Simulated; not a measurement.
**Run report: Nb, band-structure calculation**

System: Nb (Im-3m, 1 atom in the cell).
Method: DFT PBEsol, scalar-relativistic, plane waves, PAW, no spin polarisation.

Figures and captions count atoms from 1; the log counts them from 0 in places.

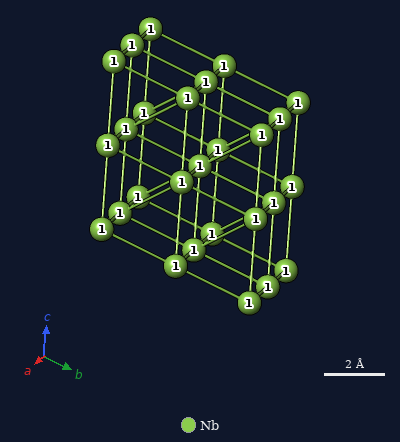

*The input geometry (ball-and-stick view of the cell of the calculation, repeated 2 × 2 × 2, seen slightly off an axis; atoms are numbered from 1 in the order of the input).*

Near neighbours in the crystal (not all of them lie inside the picture): Nb has 8 Nb at 2.83 Å.

The input
```yaml
crystal:
  lattice:
    - [-1.6359470266, 1.6359470266, 1.6359470266]
    - [1.6359470266, -1.6359470266, 1.6359470266]
    - [1.6359470266, 1.6359470266, -1.6359470266]
  atoms:
    - { symbol: Nb, position: [0.0, 0.0, 0.0] }
basis:
  ecutwfc: 600
  ecutrho_ratio: 5
kpoints:
  mp_grid: { grid: [18, 18, 18] }
  band_path:
    path:
      - [[0.0, 0.0, 0.0], [0.5, -0.5, 0.5], [0.0, 0.0, 0.5], [0.0, 0.0, 0.0], [0.25, 0.25, 0.25], [0.5, -0.5, 0.5]]
      - [[0.25, 0.25, 0.25], [0.0, 0.0, 0.5]]
    npoints: 14
hamiltonian:
  xc: pbesol
scf:
  occupations: { method: gaussian, width: 0.05 }
output:
  forces: true
  stress: true
  eigenvalues: true
  populations: true
  dos: { projected: true, de: 0.02, nscf_kmesh: { grid: [27, 27, 27] } }
  bader: true
```

Hardware: 4 threads of an x86-64 CPU, shared host.

What the program printed
```
Engine: dft, x86_64-unknown-linux-gnu
Pseudopotentials: kind: paw
Pseudopotential: Nb, paw, valence charge 13, recommended cutoff 420 eV (normal), Nb.paw
Functional definition: PBEsol
  exchange = pbesol_x
  correlation = pbesol_c
Crystal: 1 atoms, lattice volume = 17.513 Å³
Basis set: ecut = 600 eV, 603 PW (Γ), exchange–correlation on 54×54×54 points (8 copies of the dense FFT grid, shifted against one another)
Bands: 11, of which v1, the nominal top of the filled ones, is band 7 counted from 1 (6 counted from 0)
Symmetry: 48 space group operations
Space group: Im-3m (ITA 229), of the structure as read, at distance tolerance 2.6e-5 Å
k-points: 195 of 5832
Non-local potential: Nb, projectors of the file, l = 0: 3, l = 1: 2, l = 2: 2, l = 3: 1
PAW form: soft (Blöchl's): semilocal exchange-correlation on the pseudo side does not see the compensation charge
PAW frozen core: Nb, regenerated for the run's functional, and the local potential with it (the file was generated under x = pbe(κ = 0.804, μ = 0.2195149727645171), c = pbe(β = 0.06672455060314922))
PAW one-centre angular grid: Nb, 590 points (default); XC on 64 Gauss nodes
Initial density: superposition of atomic densities (neutral atoms: chi_scale 0, normalization atom), corrected by the library's trained network
Initial wavefunctions: pseudopotential atomic-orbital guess
Functional: x = pbesol(κ = 0.804, μ = 0.12345679012345678), c = pbesol(β = 0.046)
SCF iter   1: F=—  HF=-4495.455818 eV  |F-HF|=—  |Δ(HF+E_count)|=         —  Δρ=6.13e-3  dr2=5.56e-3  ethr=1.77e-3  ⟨swp⟩=5.1  Hψ=13110  notcnv=0
preconditioner: auto → none  [metal: Δε(μ)=0.005 eV  Ē_g=7.841 eV  σ=0.050 eV  W_gap=0.06  n_scr=0 (ndim 8)  ℏωp=19.8 eV  f_vac=0.000  D(μ)=1.30/eV (n_scr^D=12)]
SCF iter   2: F=—  HF=-4495.453902 eV  |F-HF|=—  |Δ(HF+E_count)|=   1.92e-3  Δρ=2.03e-3  dr2=2.64e-4  ethr=4.28e-5  ⟨swp⟩=2.6  Hψ=5155  notcnv=0  defer=35
SCF iter   3: F=—  HF=-4495.453857 eV  |F-HF|=—  |Δ(HF+E_count)|=   4.59e-5  Δρ=7.32e-4  dr2=3.26e-5  ethr=2.03e-6  ⟨swp⟩=1.0  Hψ=2063  notcnv=0  defer=35
SCF iter   4: F=—  HF=-4495.453852 eV  |F-HF|=—  |Δ(HF+E_count)|=   4.20e-6  Δρ=3.11e-5  dr2=6.69e-8  ethr=2.51e-7  ⟨swp⟩=1.1  Hψ=2147  notcnv=0  defer=35
iter 5 did not close the SCF: its close was put off for the readings that it lacked (scf_convergence_deferred on its scf_iter line)
SCF iter   5: F=-4495.453852 eV  HF=-4495.453852 eV  |F-HF|=9.51e-10  |Δ(HF+E_count)|=   1.05e-7  Δρ=5.54e-6  dr2=1.69e-9  ethr=5.14e-10  ⟨swp⟩=2.0  Hψ=3256  notcnv=0  defer=35
SCF iter   6: F=-4495.453852 eV  HF=-4495.453852 eV  |F-HF|=9.09e-13  |Δ(HF+E_count)|=  5.58e-10  Δρ=2.73e-7  dr2=4.75e-12  ethr=1.30e-11  ⟨swp⟩=2.4  Hψ=7333  notcnv=0
SCF 1 converged in 6 iterations: F = -4495.453852 eV  dr2 = 4.75e-12
  greatest PAW one-centre occupation: 0.998 electrons in one spin orbital (limit 2), on the Nb atom at site 0 (counted from 0), in its partial waves of l = 0
NSCF: frozen V_eff on 86 k-points
NSCF: frozen V_eff on 560 k-points
SCF converged after 6 iterations
Free energy (F): -4495.453852 eV
Harris-Foulkes:  -4495.453852 eV  (|F-HF|=9.09e-13)
Internal energy: -4495.452338 eV  (E = F + TS)
E sigma→0 (E₀):  -4495.453095 eV
Entropy (-TS):   -0.001515 eV (-1.515 meV/atom)
Fermi energy:    18.211760 eV
--- Per-component energies (eV) ---
  E_band       = -60.849965
  E_kinetic    = 396.112913
  E_local      = -678.194860  (includes V_loc(G=0)·N_el)
  E_nonlocal   = 121.816081
  E_hartree    = 210.762617
  E_xc         = -174.870125
  E_vxc        = -213.023781  (∫ρ·V_xc dr)
  E_paw        = -3017.889425  (= ΣΔE_a)
  E_vpaw       = -109.085552  (= ΣTr[D̂ρ^β])
  E_aug_tail   = 0.000001  (compensation charges beyond the density's cutoff)
  E_ewald      = -1353.378248
  E_core_change = 0.188709  (= ΣΔE_core)
  E_smearing   = -0.001515  (= −TS)
  E_closure    = 0.000000  (closes the sum)
  Σ components = -4495.453852   (vs F -4495.453852, Δ=0.00e0)
--- Forces (eV/Å), atoms counted from 1 ---
  atom   1  Nb     0.00000000    -0.00000000     0.00000000
  max |Σ_I F_I| component: 4.52e-31 eV/Å
--- Stress (GPa, compression-positive) ---
        0.002721       0.000000       0.000000
        0.000000       0.002721       0.000000
       -0.000000      -0.000000       0.002721
  P = ⅓ Tr σ = 0.0027 GPa (0.027 kbar)
--- Band table (eV; the first three rows and the last of 195) ---
  k-point 0: bands = ["-35.9867", "-11.2538", "-11.2538", "-11.2538", "12.2379", "18.5771", "18.5771", "18.5771", "21.5806", "21.5806", "32.4162"]
  k-point 1: bands = ["-35.9785", "-11.3028", "-11.2686", "-11.2542", "12.3704", "18.4940", "18.5582", "18.7044", "21.4486", "21.5802", "32.5282"]
  k-point 2: bands = ["-35.9548", "-11.4422", "-11.3108", "-11.2555", "12.7493", "18.2649", "18.4777", "19.0815", "21.1686", "21.5861", "32.8078"]
  k-point 194: bands = ["-35.5144", "-12.2718", "-12.2718", "-12.2718", "14.3188", "14.3188", "24.0560", "24.0560", "24.0560", "27.5049", "27.5049"]
--- Löwdin populations: 1 site ---
  site symbol       q [e]
     0     Nb     12.9585
  spilling = 0.003194 (of n_electrons = 13.000000)
--- Bader charges: 1 site ---
  site symbol  charge [e]  shift [e]
     0     Nb      0.0000     0.0000
  estimated error of the sums over rays = 1.3e-7 e
```

File bader_charges.tsv
```
# site	symbol	x_ang	y_ang	z_ang	partial_charge_e	electrons	volume_ang3	relative_density_drop	shared_charge_e	partial_wave_shift_e
# quadrature_error_electrons = 1.3e-7
0	Nb	0.0000	0.0000	0.0000	0.00000	41.00000	17.51	-	0.00000	0.00000
```

File populations.tsv
```
# site	symbol	l	j	q
# orbitals = lowdin
# n_electrons = 13.000000
# spilling = 0.003194
0	Nb	0_4S	-	1.901116
0	Nb	0_5S	-	0.718927
0	Nb	1_4P	-	5.969703
0	Nb	2_4D	-	4.368727
```

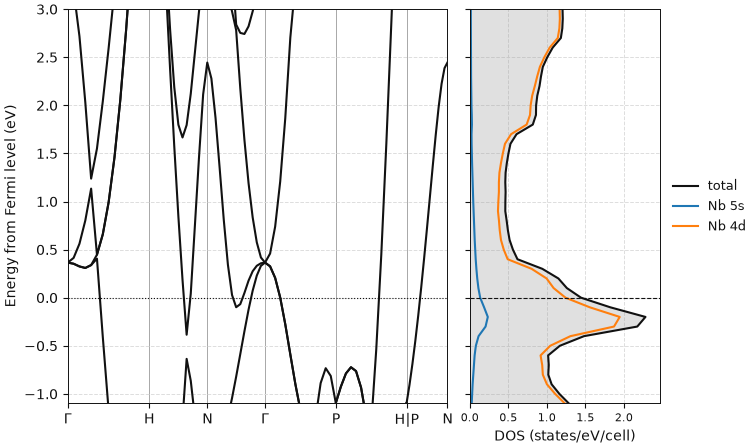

*Band structure along Γ–H–N–Γ–P–H|P–N and density of states (projected on Löwdin-orthogonalised atomic shells), with energies from the Fermi level.*

Bands cross the Fermi level: a metal at this level of theory.

Summary

```tsv
quantity	value
outcome	converged
space group (tolerance 0.01 Å)	Im-3m (229)
electrons treated	13
free energy	−4495.4539 eV
Fermi energy	18.212 eV
pressure	0.00 GPa
electronic character	metal
largest force (length of the vector)	under 0.001 eV/Å
wall time	5 s (CPU time 16 s)
peak memory	0.41 GiB
```
